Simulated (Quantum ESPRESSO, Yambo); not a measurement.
# SnSe2 (1T monolayer): G0W0 with Yambo, start to end, part 3 of 3

How does a plane-wave GW calculation on SnSe2 (1T monolayer) run from the first input to the gap?

Quantum ESPRESSO 7.5 and Yambo 5.3.0; PBE and many-body steps on it, plane waves. Known limits of the many-body steps: not at the basis limit; no spin-orbit coupling.

So far. Step 4 (Bands along the symmetry lines): The gap is 0.783 eV, −0.059 eV from the run before at this level. Step 5 (Empty states on the mesh, 6×6×1 mesh, 98 bands): On this mesh the gap is 0.793 eV.

### Step 7. Screening and self-energy, 6×6×1 mesh, 98 bands, screening to 74.8 eV

Now the one-shot GW correction: screening in the RPA, then the self-energy of the levels asked for.

This step: G0W0 on PBE, plane waves, norm-conserving pseudopotentials.

File gw1.in:

```
HF_and_locXC
gw0
dyson
ppa
em1d
rim_cut
rim_w
RandQpts= 3000000
RandGvec= 100 RL
CUTGeo= "slab z"
RandGvecW= 9 RL
EXXRLvcs= 104 Ry
VXCRLvcs= 416 Ry
Chimod= "HARTREE"
% BndsRnXp
 1 | 98 |
%
NGsBlkXp= 5.5 Ry
% LongDrXp
 1 | 1 | 0 |
%
% GbndRnge
 1 | 98 |
%
DysSolver= "n"
ExtendOut
PPAPntXp= 27.21138 eV
% QPkrange
 2 | 2 | 34 | 37 |
 4 | 4 | 34 | 37 |
 1 | 1 | 34 | 37 |
%
```

Command:

```console
> OMP_NUM_THREADS=2 mpirun -n 4 yambo -F gw1.in -J gw1 -C gw1 > gw1.log
```

Output:

```text
 Yambo, version 5.3.0

 [02] CORE Variables Setup
 =========================

  [... cell, symmetries and grids as in the set-up ...]

  [02.05] Energies & Occupations
  ==============================

  [X] === General ===
  [X] Electronic Temperature                        :  0.000000  0.000000 [eV K]
  [X] Bosonic    Temperature                        :  0.000000  0.000000 [eV K]
  [X] Finite Temperature mode                       : no
  [X] El. density                                   :  0.35918E+24 [cm-3]
  [X] Fermi Level                                   :  0.130244 [eV]

  [X] === Gaps and Widths ===
  [X] Conduction Band Min                           :  0.793471 [eV]
  [X] Valence Band Max                              :  0.000000 [eV]
  [X] Filled Bands                                  :   35
  [X] Empty Bands                                   :   36   98
  [X] Direct Gap                                    :  1.097955 [eV]
  [X] Direct Gap localized at k                     :   4
  [X] Indirect Gap                                  :  0.793471 [eV]
  [X] Indirect Gap between kpts                     :   2   4
  [X] Last valence band width                       :  0.765718 [eV]
  [X] 1st conduction band width                     :  1.360905 [eV]

 [03] Transferred momenta grid and indexing
 ==========================================

 IBZ Q-points                                      :   7
 BZ  Q-points                                      :   36

 K/Q-points units:
 rlu = crystal or reduced units; cc = cartesian coordinates; iku = interal k-units

 Q [1]          [rlu]:  0.000000  0.000000  0.000000
 Q [2]          [rlu]:  0.44728E-18  0.16667       0.0000
 Q [3]          [rlu]:  0.89455E-18  0.33333       0.0000
 Q [4]          [rlu]: -0.13418E-17 -0.50000       0.0000
 Q [5]          [rlu]:  0.166667  0.166667  0.000000
 Q [6]          [rlu]:  0.166667  0.333333  0.000000
 Q [7]          [rlu]:  0.333333  0.333333  0.000000

 [04] Coloumb potential Random Integration (RIM)
 ===============================================

 Performing RIM of v_slab

  [04.01] RIM initialization
  ==========================

  * Diagonal components only detected *

  8 x (sBL volume)        :  0.041913 [a.u.]
  sBZ random points       :  3000000
  Points outside the sBZ  :  24000829
  RL volume               :  0.188608 [a.u.]
  Integrated volume       :  0.188602 [a.u.]

  [04.02] RIM integrals
  =====================

  Gamma point sphere radius             :  0.038790 [a.u.]
  Points outside the sphere             :  2398884
  [Int_sBZ(q=0) 1/q^2]*(Vol_sBZ)^(-1/3) =:  7.486587
                                 should be <:  7.795600

  Summary of Coulomb integrals for non-metallic bands |Q|[au] RIM/Bare

  Q [1] 0.100000E-4 0.960361 * Q [2] 0.165203 0.996423
  Q [5] 0.286140 1.024334 * Q [3] 0.330407 1.023185
  Q [6] 0.437087 1.017525 * Q [4] 0.495610 1.014631
  Q [7] 0.572281 1.011285
  Non-periodic chartesian directions : none
  Optical renormalization            :  28.34589 [au]
  Polarizability dimension           : length

 [05] Coloumb potential CutOffslab
 =================================

 Cut directionsZ
 Slab Cutoff:Z
 Symmetry test passed : yes

 [06] Dipoles
 ============

  [06.01] Setup: observables and procedures
  =========================================

  [WARNING] [x,Vnl] slows the Dipoles computation. To neglect it rename the ns.kb_pp file

 [07] Dynamic Dielectric Matrix (PPA)
 ====================================

 [WR./gw1//ndb.pp]---------------------------------------------------------------
  Brillouin Zone Q/K grids (IBZ/BZ)                :    7   36    7   36
  RL vectors                                       :  27517 [WF]
  Coulomb cutoff potential                         : slab z
  Electronic Temperature                           :  0.000000 [K]
  Bosonic    Temperature                           :  0.000000 [K]
  PPA    diel. fun.  energies                      : Perdew, Burke & Ernzerhof(X)+Perdew, Burke & Ernzerhof(C)
  wavefunctions                                    : Perdew, Burke & Ernzerhof(X)+Perdew, Burke & Ernzerhof(C)
  Global Gauge                                     : length
  X matrix size                                    :   329
  X band range                                     :    1   98
  X e/h energy range                               : -1.000000 -1.000000 [eV]
  X Time ordering                                  : R
  X Hxc Kernel                                     : HARTREE
  X Drude frequency                                :  0.000000  0.000000
  X poles                                          :  100.0000 [o/o]
  RL vectors in the sum                            :  27517
  [r,Vnl] included                                 : yes
  Field direction                                  :  0.707107E-5  0.707107E-5   0.00000
  BZ energy Double Grid                            : no
  BZ energy DbGd points                            : 0
  BZ Q point size factor                           : -1.000000
  X Optical Averaged directions                    : none

 [08] Local Exchange-Correlation + Non-Local Fock
 ================================================

 [VXC] Plane waves :  188435
 [EXS] Plane waves :  23595

 QP @ state[ 1 ] K range:  1  2
 QP @ state[ 1 ] b range:   34   37
 QP @ state[ 2 ] K range:   4   4
 QP @ state[ 2 ] b range:   34   37

 [xc] Functional : Perdew, Burke & Ernzerhof(X)+Perdew, Burke & Ernzerhof(C)
 [xc] LIBXC used to calculate xc functional
  PP Number of Atomic Species                      :  2
  NLCC RL compoments                               :  188435
  PP Number of Atomic Species                      :  2
  NLCC RL compoments                               :  188435

 [xc] E_xc :  -68.29967 [Ha]
      E_xc :  -136.5993 [Ry]

  Local XC kind (lXC) : Perdew, Burke & Ernzerhof(X)+Perdew, Burke & Ernzerhof(C)
  Non-Local XC kind (nlXC) : Hartree-Fock

  Corrections @ K [1] :  [eV]
 <34|nlXC|34> = -16.39322  0.11414E-16 <34|lXC|34> = -14.46275  0.000000
 <35|nlXC|35> = -16.39316  0.86900E-17 <35|lXC|35> = -14.46270  0.000000
 <36|nlXC|36> = -10.20052 -0.42984E-17 <36|lXC|36> = -13.19865  0.18882E-15
 <37|nlXC|37> = -7.444920  0.14830E-17 <37|lXC|37> = -11.34876 -0.18882E-15

  Corrections @ K [2] :  [eV]
 <34|nlXC|34> = -15.67260 -0.43786E-17 <34|lXC|34> = -12.98772 -0.37763E-15
 <35|nlXC|35> = -16.41326  0.41995E-17 <35|lXC|35> = -14.45777  0.12299E-15
 <36|nlXC|36> = -10.79606 -0.99870E-18 <36|lXC|36> = -14.21541  0.47204E-16
 <37|nlXC|37> = -6.998521 -0.10171E-17 <37|lXC|37> = -10.94432  0.35403E-16

  Corrections @ K [4] :  [eV]
 <34|nlXC|34> = -16.01131 -0.60409E-17 <34|lXC|34> = -13.46437 -0.47204E-16
 <35|nlXC|35> = -16.32304 -0.33282E-17 <35|lXC|35> = -14.16550  0.000000
 <36|nlXC|36> = -9.762676  0.13830E-17 <36|lXC|36> = -12.75160 -0.47204E-16
 <37|nlXC|37> = -7.060783  0.13487E-17 <37|lXC|37> = -11.14237 -0.21832E-15

 [09] Dyson equation: Newton solver
 ==================================

  [09.01] RIM-W interpolation
  ===========================

  [WARNING] RIM-W works only for 2D semiconductors with slab cutoff
  Found compatible q grid: 2D
  q_min[ 1 ]:  0.16667      0.61315E-12   0.0000     [rlu]
   0.166667  0.083333  0.000000 [iku]
  q_min[ 2 ]:  0.44728E-18  0.16667       0.0000     [rlu]
   0.49686E-11  0.16667       0.0000     [iku]
  G-vectors :   9
  G-vectors loaded:   61
  Number of interpolated frequencies:  2

  Evaluating coefficients q = 0
  Evaluating coefficients q = 0

  [09.02] RIM-W integrals
  =======================

  8 x (sBL volume)        :  0.041913 [a.u.]
  sBZ random points       :  3000000
  Points outside the sBZ  :  24000829
  RL volume               :  0.188608 [a.u.]
  Integrated volume       :  0.188602 [a.u.]

  [09.03] RIM integrals
  =====================

  Comparison between head Wc = W - v averages: < Wc > [au] RIM-W/RIM

   < -Wc [Q = 1] > 0.332867E-1 0.414262E-4 * < -Wc [Q = 2] > 0.005507 0.005341
   < -Wc [Q = 3] > 0.001066 0.001046 * < -Wc [Q = 4] > 0.368512E-3 0.364431E-3
   < -Wc [Q = 5] > 0.001540 0.001510 * < -Wc [Q = 6] > 0.524278E-3 0.519236E-3
   < -Wc [Q = 7] > 0.254720E-3 0.253475E-3

  Comparison between head Wc = W - v averages: < Wc > [au] RIM-W/RIM

   < -Wc [G = 1,G`=0] > 0.332867E-1 0.414262E-4 * < -Wc [G = 2,G`=0] >-0.001763 0.000000
   < -Wc [G = 3,G`=0] >-0.001763 0.000000 * < -Wc [G = 4,G`=0] >-0.260347E-4  0.00000
   < -Wc [G = 5,G`=0] >-0.260157E-4  0.00000 * < -Wc [G = 6,G`=0] > 0.149710E-3  0.00000
   < -Wc [G = 7,G`=0] > 0.149686E-3  0.00000 * < -Wc [G = 8,G`=0] >-0.227525E-4  0.00000
   < -Wc [G = 9,G`=0] >-0.227506E-4  0.00000

 [10] G0W0 (W PPA)
 =================

 [  GW  ] Bands range     :    1   98
 [GW/PPA] G damping       :  0.100000 [eV]

 QP @ state[ 1 ] K range:  1  2
 QP @ state[ 1 ] b range:   34   37
 QP @ state[ 2 ] K range:   4   4
 QP @ state[ 2 ] b range:   34   37

  Sc/G bands                                       :    1   98
  Sc/G damping                                     :  0.100000 ev
  Sc bands terminator                              : no
  Sx RL components                                 :  23595

  QP @ state[ 1 ] K range                          :  1  2
  QP @ state[ 1 ] b range                          :   34   37
  QP @ state[ 2 ] K range                          :   4   4
  QP @ state[ 2 ] b range                          :   34   37
  GF energies kind                                 : Perdew, Burke & Ernzerhof(X)+Perdew, Burke & Ernzerhof(C)
  GF WF`s kind                                     : Perdew, Burke & Ernzerhof(X)+Perdew, Burke & Ernzerhof(C)
  Xs energies kind                                 : Perdew, Burke & Ernzerhof(X)+Perdew, Burke & Ernzerhof(C)
  Xs WF`s kind                                     : Perdew, Burke & Ernzerhof(X)+Perdew, Burke & Ernzerhof(C)

 [14] Game Over & Game summary
```

Hardware: 4 MPI ranks of Arm Neoverse V2, shared host.

Numbers from this step:

- G0W0 gap on the points computed: 1.877 eV
- starting gap on the mesh: 0.7935 eV
- k of the valence top: 0, 0.1667, 0
- k of the conduction bottom: 0, -0.5, 0
- least direct G0W0 gap on the computed points: 2.251 eV
- Z at the valence top: 0.7483
- Z at the conduction bottom: 0.7643

The gap on the mesh goes from 0.79 eV to 1.88 eV, a correction of +1.08 eV. The start differs from the 0.84 eV found before because the two sample other k points.

Limits: finite bands, cutoff and mesh; no spin-orbit coupling. v1 is the top filled band, c1 the lowest empty one. Levels before and after the correction, in eV, zero at the valence-band top of each column:

|  | conduction bottom | valence top |
| --- | --- | --- |
| Kohn-Sham | 0.79 | 0.00 |
| G0W0 | 1.88 | 0.00 |

|  | level | energy (eV) |
| --- | --- | --- |
| Kohn-Sham | (0 0.167 0) v2 | -0.850 |
| Kohn-Sham | (0 0.167 0) v1 | 0.000 |
| Kohn-Sham | (0 0.167 0) c1 | 2.154 |
| Kohn-Sham | (0 0.167 0) c2 | 3.812 |
| Kohn-Sham | (0 -0.5 0) v2 | -0.643 |
| Kohn-Sham | (0 -0.5 0) v1 | -0.304 |
| Kohn-Sham | (0 -0.5 0) c1 | 0.793 |
| Kohn-Sham | (0 -0.5 0) c2 | 4.101 |
| G0W0 | (0 0.167 0) v2 | -1.103 |
| G0W0 | (0 0.167 0) v1 | 0.000 |
| G0W0 | (0 0.167 0) c1 | 3.447 |
| G0W0 | (0 0.167 0) c2 | 4.781 |
| G0W0 | (0 -0.5 0) v2 | -0.846 |
| G0W0 | (0 -0.5 0) v1 | -0.374 |
| G0W0 | (0 -0.5 0) c1 | 1.877 |
| G0W0 | (0 -0.5 0) c2 | 5.099 |

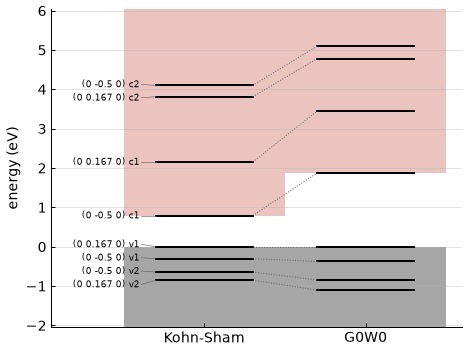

Levels before and after the correction. Shaded: valence and conduction bands.

### Step 8. Where the time went

Times are wall times on the hardware named with each run, good to a factor of about two.

| step | time | memory (GiB) |
| --- | --- | --- |
| relaxation | 60 s | 1.5 |
| ground state | 36 s | 1.8 |
| bands along the symmetry lines | 12 s | 1.6 |
| empty states on the mesh | 17 s | 1.3 |

### Step 9. Results

* PBE gap: 0.78 eV, indirect
* G0W0 gap on the mesh: 1.88 eV
* GW settings: 6×6×1 mesh, 98 bands, screening to 74.8 eV, Godby-Needs plasmon pole
* known limits: not at the basis limit; no spin-orbit coupling

**Reading.** G0W0 moves the gap on the mesh from 0.79 eV to 1.88 eV (+1.08 eV), with Z of 0.75 and 0.76 at the edges. Only 3 of the mesh's irreducible points were corrected, so a valley elsewhere could overtake. The dearest step here is «screening and self-energy». Bands and cutoff are finite, so the gap is not at the basis limit. The miss can reach some tenths of an eV and take either sign; the mesh is an error of its own. In the G0W0 run levels were corrected at 3 k points alone, so a gap called «on the mesh» is the least over those, and an edge elsewhere would be missed. The many-body steps are scalar-relativistic: spin-orbit coupling is not in them.

[Paths, hosts, dates, memory and timing lines, banners, echoed tables and standing remarks are left out of the program output.]

[Logs are printed without paths, hosts, clocks, repeated set-up lines and the standing remarks that a program may print on its own settings, such as how far it seeks lower states.]

[Runs of the session that timed out or met a known fault of the program may be left out.]

[Hosts, paths, dates, database ids (printed as entryN), source tags and the programs' standing remarks are cut or masked in the printed files.]
